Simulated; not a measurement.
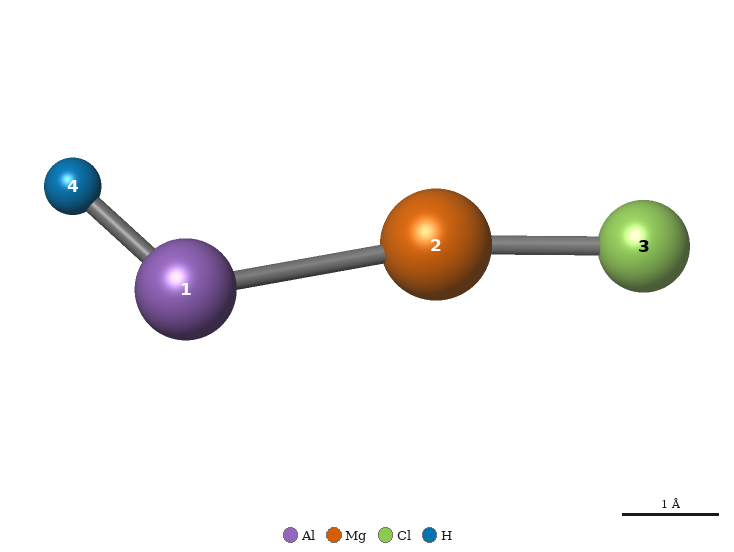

Atoms carry their numbers in the input. The species is neutral and a spin doublet. The computed structure is the end point of a PBE0-D4/def2-TZVP optimisation. No frequency run is at hand to confirm it as a minimum.

**What is the geometry at Al1?**

Al1 has 2 neighbours (Mg2 at 2.72, H4 at 1.61 Å); the arrangement is bent.

The PBE0-D4/def2-TZVP run behind this (4 atoms in its input) needed 8.5 s on 2 threads of Intel Xeon 6975P-C. The host was shared, and the program was a development build.
